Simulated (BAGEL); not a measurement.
# BSiH6O− (SMILES [BH3-]O[SiH3]): HF/STO-3G (density fitting with qzvpp-jkfit)

What is the vertical ionisation energy of BSiH6O− at HF/STO-3G (density fitting with qzvpp-jkfit)? 

The calculation is run with BAGEL 1.2.2.

3 further runs of the same task are left out: 2 that didn't finish, 1 set aside as unsound or not needed. Runs told in other sessions of the task aren't counted.

## (1) The system as given

The species is BSiH6O− (9 atoms), meant as a singlet with charge -1. SMILES: `[BH3-]O[SiH3]`. Geometry: relaxed at GFN2-xTB.

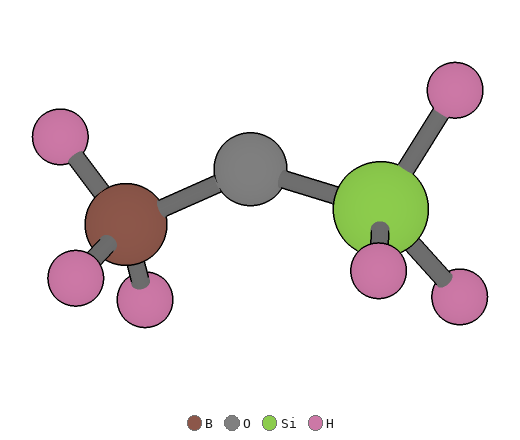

The structure, seen from a chosen angle (boron brown, oxygen grey, silicon green, hydrogen pink).

## (2) The energy at HF/STO-3G (density fitting with qzvpp-jkfit)

Input file job.json:

```json
{ "bagel" : [

{
  "title" : "molecule",
  "basis" : "sto-3g",
  "df_basis" : "qzvpp-jkfit",
  "angstrom" : true,
  "geometry" : [
    { "atom" : "B", "xyz" : [      -0.667570,       1.032230,      -0.868430 ] },
    { "atom" : "O", "xyz" : [       0.417070,       0.150870,      -0.319530 ] },
    { "atom" : "Si", "xyz" : [       0.662910,      -0.934770,       0.764320 ] },
    { "atom" : "H", "xyz" : [      -1.572440,       0.335800,      -1.295160 ] },
    { "atom" : "H", "xyz" : [      -0.178010,       1.691880,      -1.764450 ] },
    { "atom" : "H", "xyz" : [      -1.082030,       1.757900,       0.019310 ] },
    { "atom" : "H", "xyz" : [       2.090500,      -1.320000,       0.639400 ] },
    { "atom" : "H", "xyz" : [      -0.126890,      -2.190450,       0.644590 ] },
    { "atom" : "H", "xyz" : [       0.456470,      -0.523470,       2.179950 ] }
  ]
},

{ "title" : "hf", "charge" : -1 },

{ "title" : "print", "file" : "orbitals.molden", "orbitals" : true }

]}
```

Launch:

```bash
$ BAGEL_NUM_THREADS=1 BAGEL job.json > job.out
```

Standard output:

```text
* using 1 threads per process

  ===============================================================
  ===============================================================

  *** Geometry ***

  { "atom" : "B", "xyz" : [     -1.261524,      1.950632,     -1.641095 ] },
  { "atom" : "O", "xyz" : [      0.788148,      0.285103,     -0.603824 ] },
  { "atom" : "Si", "xyz" : [      1.252718,     -1.766459,      1.444355 ] },
  { "atom" : "H", "xyz" : [     -2.971481,      0.634570,     -2.447498 ] },
  { "atom" : "H", "xyz" : [     -0.336390,      3.197190,     -3.334327 ] },
  { "atom" : "H", "xyz" : [     -2.044740,      3.321950,      0.036491 ] },
  { "atom" : "H", "xyz" : [      3.950472,     -2.494438,      1.208291 ] },
  { "atom" : "H", "xyz" : [     -0.239787,     -4.139351,      1.218099 ] },
  { "atom" : "H", "xyz" : [      0.862603,     -0.989215,      4.119508 ] },

  Number of auxiliary basis functions:      388

  Since a DF basis is specified, we compute 2- and 3-index integrals:
    o Being stored without compression. Storage requirement is 0.002 GB

  Number of basis functions:       25
  Number of electrons      :       33

    * METHOD: MOLECULE                             0.25

  *** RHF ***

  === Nuclear Repulsion ===
   108.5475843235

      * DIIS with orbital gradients will be used.

  === RHF iteration (sto-3g) ===
      0       -387.14461441          0.01713454           0.02
      1       -387.20771022          0.00597066           0.01
      2       -387.21537488          0.00119262           0.01
      3       -387.21583351          0.00016551           0.01
      4       -387.21584818          0.00004175           0.01
      5       -387.21584921          0.00000583           0.01
      6       -387.21584923          0.00000202           0.01
      7       -387.21584923          0.00000033           0.01
      8       -387.21584923          0.00000009           0.01
      9       -387.21584923          0.00000002           0.01
     10       -387.21584923          0.00000000           0.01
    * SCF iteration converged.

    * Permanent dipole moment:
           (   -1.114398,     1.654228,    -1.373941) a.u.

    * METHOD: HF                                   0.29

    * METHOD: PRINT                                0.00

  ===============================================================
```

It took 0.87 s on 1 thread of Intel Xeon Platinum 8259CL at 2.50GHz (Skylake/Cascade Lake), shared host; peak memory 0.081 GiB.

## (3) Doublet neutral BSiH6O

Input file input.json:

```json
{ "bagel": [

{
  "title": "molecule",
  "basis": "sto-3g",
  "df_basis": "qzvpp-jkfit",
  "angstrom": true,
  "geometry": [
    { "atom": "B", "xyz": [   -0.667570,    1.032230,   -0.868430 ] },
    { "atom": "O", "xyz": [    0.417070,    0.150870,   -0.319530 ] },
    { "atom": "Si", "xyz": [    0.662910,   -0.934770,    0.764320 ] },
    { "atom": "H", "xyz": [   -1.572440,    0.335800,   -1.295160 ] },
    { "atom": "H", "xyz": [   -0.178010,    1.691880,   -1.764450 ] },
    { "atom": "H", "xyz": [   -1.082030,    1.757900,    0.019310 ] },
    { "atom": "H", "xyz": [    2.090500,   -1.320000,    0.639400 ] },
    { "atom": "H", "xyz": [   -0.126890,   -2.190450,    0.644590 ] },
    { "atom": "H", "xyz": [    0.456470,   -0.523470,    2.179950 ] }
  ]
},
{
  "title": "uhf",
  "nopen": 1
},
{
  "title": "print",
  "file": "orbitals.molden",
  "orbitals": true
}

]}
```

Launch:

```bash
$ BAGEL_NUM_THREADS=1 BAGEL input.json > input.out
```

Standard output:

```text
* using 1 threads per process

  ===============================================================
  ===============================================================

  *** Geometry ***

  { "atom" : "B", "xyz" : [     -1.261524,      1.950632,     -1.641095 ] },
  { "atom" : "O", "xyz" : [      0.788148,      0.285103,     -0.603824 ] },
  { "atom" : "Si", "xyz" : [      1.252718,     -1.766459,      1.444355 ] },
  { "atom" : "H", "xyz" : [     -2.971481,      0.634570,     -2.447498 ] },
  { "atom" : "H", "xyz" : [     -0.336390,      3.197190,     -3.334327 ] },
  { "atom" : "H", "xyz" : [     -2.044740,      3.321950,      0.036491 ] },
  { "atom" : "H", "xyz" : [      3.950472,     -2.494438,      1.208291 ] },
  { "atom" : "H", "xyz" : [     -0.239787,     -4.139351,      1.218099 ] },
  { "atom" : "H", "xyz" : [      0.862603,     -0.989215,      4.119508 ] },

  Number of auxiliary basis functions:      388

  Since a DF basis is specified, we compute 2- and 3-index integrals:
    o Being stored without compression. Storage requirement is 0.002 GB

  Number of basis functions:       25
  Number of electrons      :       33

    * METHOD: MOLECULE                             0.23

  *** Open-shell HF ***

  === Nuclear Repulsion ===
   108.5475843235

      * DIIS with orbital gradients will be used.

  === UHF iteration (sto-3g) ===
      0       -387.15474178          0.02881245           0.02
      1       -387.22930190          0.01400917           0.02
      2       -387.24849257          0.00689839           0.02
      3       -387.25579886          0.00485326           0.02
      4       -387.26091791          0.00127540           0.02
      5       -387.26129711          0.00049344           0.02
      6       -387.26138730          0.00008929           0.02
      7       -387.26140118          0.00003418           0.02
      8       -387.26140530          0.00000916           0.02
      9       -387.26140661          0.00000181           0.02
     10       -387.26140666          0.00000047           0.02
     11       -387.26140667          0.00000038           0.02
     12       -387.26140667          0.00000036           0.02
     13       -387.26140667          0.00000033           0.02
     14       -387.26140667          0.00000030           0.02
     15       -387.26140667          0.00000021           0.02
     16       -387.26140667          0.00000007           0.02
     17       -387.26140667          0.00000005           0.02
     18       -387.26140667          0.00000004           0.02
     19       -387.26140667          0.00000001           0.02
     20       -387.26140667          0.00000001           0.02
    * SCF iteration converged.

    * S^2 (UHF) is 0.7592

    * Permanent dipole moment:
           (   -0.884533,     1.356636,    -1.139452) a.u.

    * METHOD: UHF                                  0.52

    * METHOD: PRINT                                0.00

  ===============================================================
```

Wall time 1.1 s (1 thread of Intel Xeon Platinum 8259CL at 2.50GHz (Skylake/Cascade Lake), shared host); peak memory 0.081 GiB.

## (4) Outcome

Level: HF/STO-3G (density fitting with qzvpp-jkfit).

| quantity | value |
| --- | --- |
| singlet BSiH6O−: total energy | -387.21585 Eh |
| singlet BSiH6O−: HOMO energy | -1.03 eV |
| singlet BSiH6O−: LUMO energy | 19.21 eV |
| singlet BSiH6O−: HOMO–LUMO gap (to an unbound level, set by the basis) | 20.24 eV |
| doublet neutral BSiH6O: total energy | -387.26141 Eh |
| doublet neutral BSiH6O: dipole moment | 5.03 D |
| doublet neutral BSiH6O: ⟨S²⟩ | 0.759 |
| vertical detachment energy (to the doublet neutral) | -1.240 eV |

In words: The species is unbound against losing an electron at this level, by 1.24 eV (−29 kcal/mol); missing correlation or diffuse functions can give that sign where the real anion is bound. In a minimal basis such a difference can be off by several eV, whatever the method.
